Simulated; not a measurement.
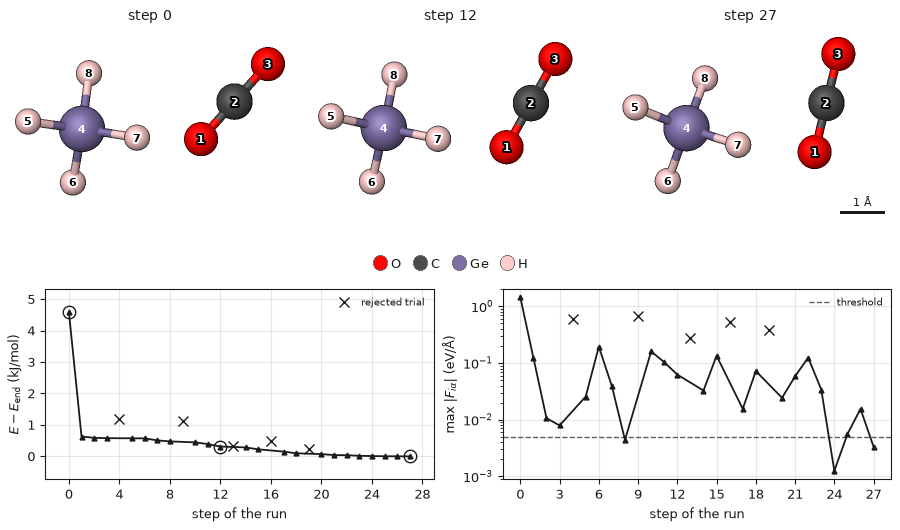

Frames of a relaxation of CH$_{4}$GeO$_{2}$, marked on the history of the run. The picture is a ball-and-stick view, seen at a tilt.

These are results of RKS PBE0-D4/def2-TZVP, not measurements.

Input file:
```yaml
crystal:
  periodic: [false, false, false]
  atoms:
    - {symbol: O, position_ang: [0.196203, -0.753267, -1.730707]}
    - {symbol: C, position_ang: [-0.207215, -0.089056, -2.611817]}
    - {symbol: O, position_ang: [-0.609247, 0.573053, -3.493187]}
    - {symbol: Ge, position_ang: [0.125646, 0.050837, 1.562970]}
    - {symbol: H, position_ang: [0.063564, 0.473664, 3.053153]}
    - {symbol: H, position_ang: [0.312186, -1.481957, 1.472149]}
    - {symbol: H, position_ang: [1.315716, 0.767054, 0.879752]}
    - {symbol: H, position_ang: [-1.196854, 0.459572, 0.867586]}
basis:
  gaussian: {orbitals: def2-TZVP}
hamiltonian: {xc: pbe0, dispersion: d4}
relax: {f_tol: 0.005, max_steps: 200}
```

Command:
```bash
dft run in.yaml --threads 4 --pin off --events-out ev --progress --plain --max-ram 9574MiB
```

Describe the path.

Answer. O3 moves most after the best rigid fit: 0.78 Å. Largest moves by element: O 0.78 Å, H 0.41 Å, C 0.21 Å, Ge 0.12 Å. Near-neighbour distances that change, for instance: C2–O3 1.173 → 1.156 Å, Ge4–H5 1.550 → 1.534 Å, Ge4–H8 1.549 → 1.537 Å. After 22 accepted moves (27 points after the start) the energy has fallen by 4.60 kJ/mol. The largest force component goes from 1.4 to 0.0033 eV/Å. The line search rejected the trial steps at points 4, 9, 13, 16, 19 of the run, counted from 0. The forces were under the threshold at step 8 (counted from 0), but the run went on from there. The run took 53 s on 4 threads of Arm Neoverse V1, on a shared host. From step 0 to 12: O3 moves most (0.37 Å), energy −4.28 kJ/mol. From step 12 to 27: O3 moves most (0.42 Å), energy −0.31 kJ/mol.

Limits of the set-up: the start holds two separate molecules, 3.2 Å apart at their closest, whose relative position is a soft coordinate.
